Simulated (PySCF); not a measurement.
## Run report: C₆H₈N₂, NMR shielding calculation

- system: C₆H₈N₂
- method: GIAO PBE0/pcSseg-1 NMR shielding, non-relativistic, gas phase (PySCF 2.14.0)

The geometry comes from this level: GFN2-xTB. Figures and captions count atoms from 1; the log counts them from 0 in places.

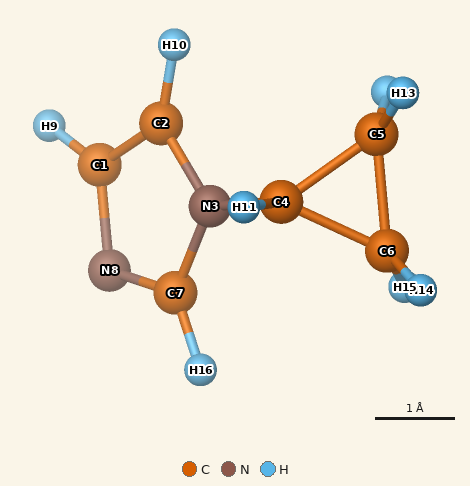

The structure as given in the input (ball-and-stick view, seen at a tilt; atoms are numbered from 1 in the order of the input).

Summary

- outcome: converged
- total energy: −342.474117 hartree
- HOMO: −6.56 eV
- LUMO: 0.53 eV
- dipole moment: 4.25 D
- isotropic shielding, C: 46.0 to 178.5 ppm
- isotropic shielding, N: −40.1 to 65.6 ppm
- isotropic shielding, H: 24.3 to 30.9 ppm
- hardware: 1 CPU thread, shared host
- wall time: 38 s
- peak memory: 0.78 GiB

Input file
```
{"job": {"kind": "nmr", "xc": "PBE0", "basis": "pcSseg-1"}, "charge": 0, "multiplicity": 1}
C      2.556314     0.415448    -0.491841
C      1.290162     0.903178    -0.630550
N      0.451782    -0.157154    -0.415060
C     -0.968455    -0.140426    -0.466130
C     -1.712994     0.837983     0.394266
C     -1.739233    -0.622334     0.727255
C      1.251203    -1.223292    -0.162121
N      2.514941    -0.911036    -0.200277
H      3.490992     0.931425    -0.581861
H      0.918638     1.881282    -0.857421
H     -1.368714    -0.357177    -1.452966
H     -1.131716     1.489650     1.028928
H     -2.602632     1.296397    -0.009035
H     -2.647351    -1.179028     0.557326
H     -1.174476    -0.953934     1.585054
H      0.863941    -2.202039     0.040166
```

The first line tells a small driver script what to run in PySCF; the rest is the geometry in Å.

Launched with:
```bash
OMP_NUM_THREADS=1 python <driver script> task.json out
```

Log
```
coarse grid: 13600 points
cycle   1  E = -342.3744106240  dE =  1.659e+00  |g| = 4.564e-01  |ddm| = 3.666e+00
cycle   2  E = -342.2953874949  dE =  7.902e-02  |g| = 7.649e-01  |ddm| = 1.127e+00
cycle   3  E = -342.4266059467  dE = -1.312e-01  |g| = 1.130e-01  |ddm| = 7.258e-01
cycle   4  E = -342.4292381974  dE = -2.632e-03  |g| = 4.105e-02  |ddm| = 1.231e-01
cycle   5  E = -342.4296170951  dE = -3.789e-04  |g| = 1.036e-02  |ddm| = 4.529e-02
cycle   6  E = -342.4296386352  dE = -2.154e-05  |g| = 4.336e-03  |ddm| = 1.191e-02
cycle   7  E = -342.4296429699  dE = -4.335e-06  |g| = 7.377e-04  |ddm| = 3.810e-03
final grid: 132208 points
cycle   8  E = -342.4741013118  dE = -4.586e-05  |g| = 7.879e-03  |ddm| = 3.426e-02
cycle   9  E = -342.4740977975  dE =  3.514e-06  |g| = 9.003e-03  |ddm| = 1.538e-02
cycle  10  E = -342.4741170215  dE = -1.922e-05  |g| = 9.734e-04  |ddm| = 7.899e-03
cycle  11  E = -342.4741172132  dE = -1.918e-07  |g| = 3.051e-04  |ddm| = 8.779e-04
cycle  12  E = -342.4741172293  dE = -1.606e-08  |g| = 1.234e-04  |ddm| = 2.752e-04
cycle  13  E = -342.4741172324  dE = -3.158e-09  |g| = 3.806e-05  |ddm| = 1.280e-04
cycle  14  E = -342.4741172327  dE = -2.987e-10  |g| = 1.169e-05  |ddm| = 4.209e-05
```

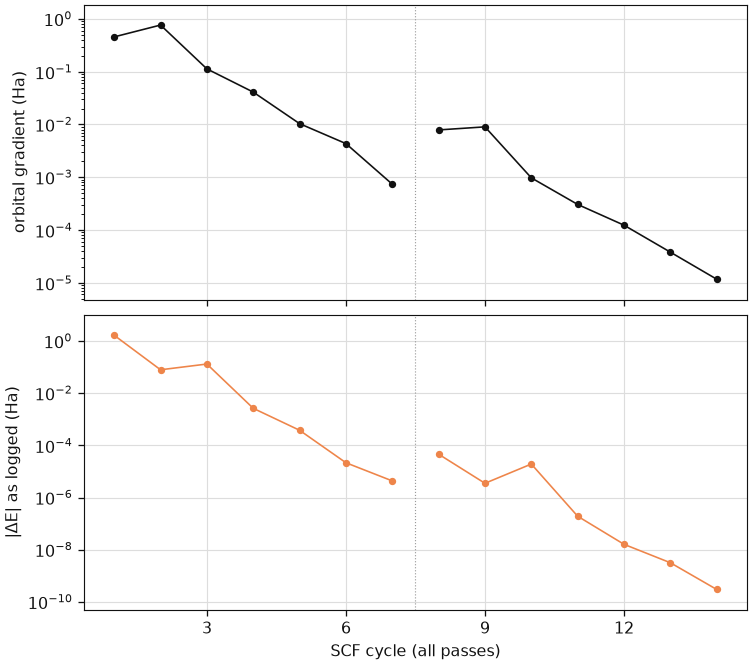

Convergence of the self-consistent field: orbital gradient and size of the energy change against the SCF cycle. The dotted line marks the change from a coarse to the final integration grid. The first 7 cycles use a coarse grid, the final grid takes over at cycle 8, and the field converges after 14 cycles in all.

```
converged SCF energy = -342.4741172327

GIAO shielding tensors (ppm)
atom      isotropic    diamagn.    paramagn.     s11        s22        s33       span
  0 C       51.549     258.444    -206.895    -26.451     50.668    130.431    156.883
  1 C       63.148     252.616    -189.468    -17.332     73.168    133.607    150.939
  2 N       65.591     328.872    -263.282    -26.493     61.585    161.681    188.174
  3 C      158.956     245.698     -86.742    125.112    135.950    215.806     90.694
  4 C      178.522     252.859     -74.337    147.075    175.483    213.007     65.932
  5 C      177.208     253.011     -75.803    145.953    175.025    210.646     64.693
  6 C       46.015     252.461    -206.446    -27.014     57.616    107.442    134.456
  7 N      -40.145     334.188    -374.333   -262.555   -106.289    248.410    510.964
  8 H       24.536      31.155      -6.619     21.700     24.796     27.111      5.411
  9 H       24.783      32.455      -7.672     21.893     24.018     28.439      6.546
 10 H       28.392      30.193      -1.801     22.123     25.960     37.091     14.968
 11 H       30.803      31.862      -1.059     25.445     28.414     38.548     13.103
 12 H       30.853      30.317       0.536     25.176     26.408     40.974     15.799
 13 H       30.753      30.265       0.488     25.122     26.319     40.818     15.696
 14 H       30.761      31.856      -1.094     25.439     28.291     38.554     13.115
 15 H       24.307      31.502      -7.196     20.167     24.315     28.438      8.272
```

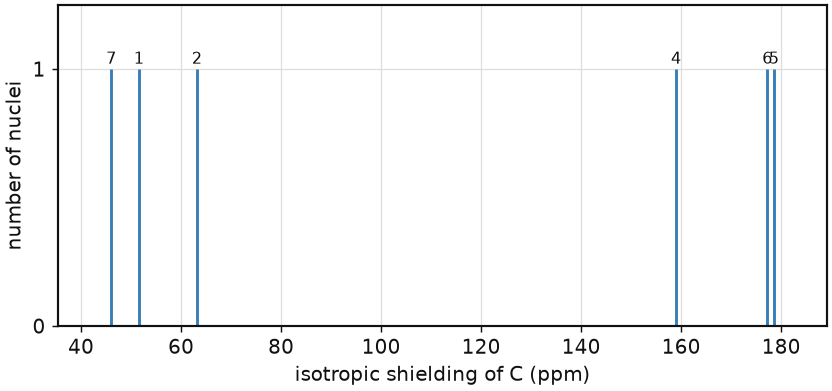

Isotropic shieldings of the carbon nuclei in this fixed geometry, labelled by atom number; shielding grows to the right, so chemical shift grows to the left. The least shielded is C7 (46.0 ppm), the most shielded C5 (178.5 ppm).

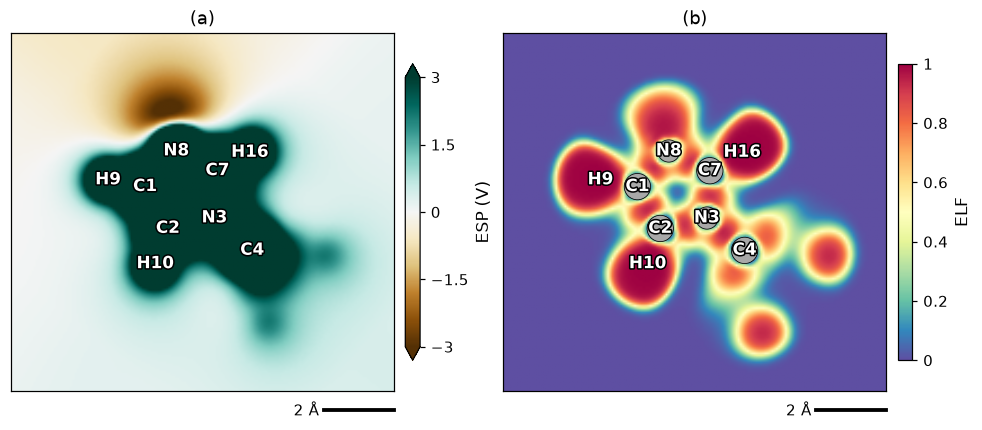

(a) molecular electrostatic potential; (b) ELF on the plane of atoms C2, N3 and C4. Grey discs, where drawn, cover atomic cores. Atoms in the plane: C, N and H. C–N (1.30 Å): the ELF peaks at about 0.90 between the atoms (a multiple bond by its length, whose ELF region spreads away from the axis). C–C (1.36 Å): the ELF peaks at about 0.95 between the atoms, which marks a shared electron pair. C–H (1.07 Å): the ELF climbs to about 1 towards the hydrogen, as it does in any bond to H (a covalent bond by its length). C–N (1.36 Å): the ELF peaks at about 0.90 between the atoms, which marks a covalent bond. C–N (1.42 Å): the ELF peaks at about 0.95 between the atoms (a shared electron pair).

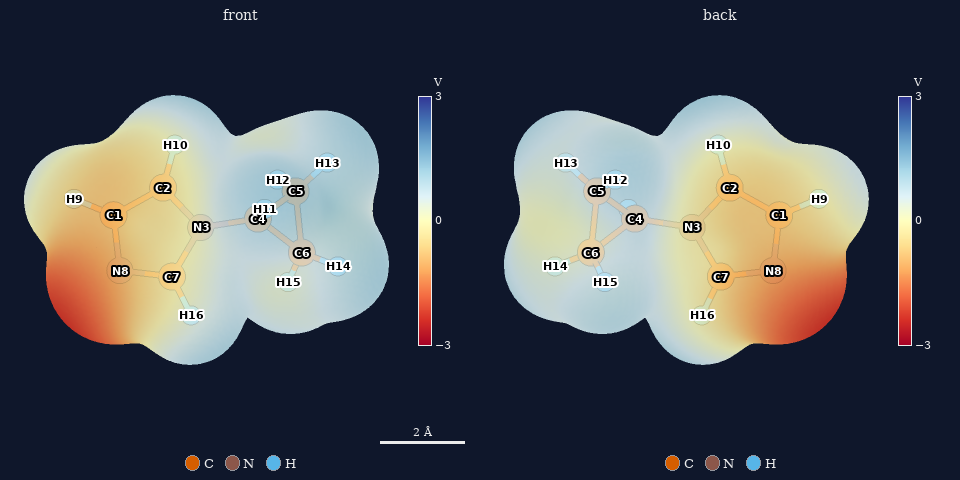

The molecular electrostatic potential painted on the density surface at 0.002 e/bohr³, seen at a tilt and from behind; the colour scale runs from red (negative) to blue (positive). Its dipole moment is 4.25 D.

Hardware used: one thread of Intel Xeon at 2.6 GHz. The machine was shared with other jobs.
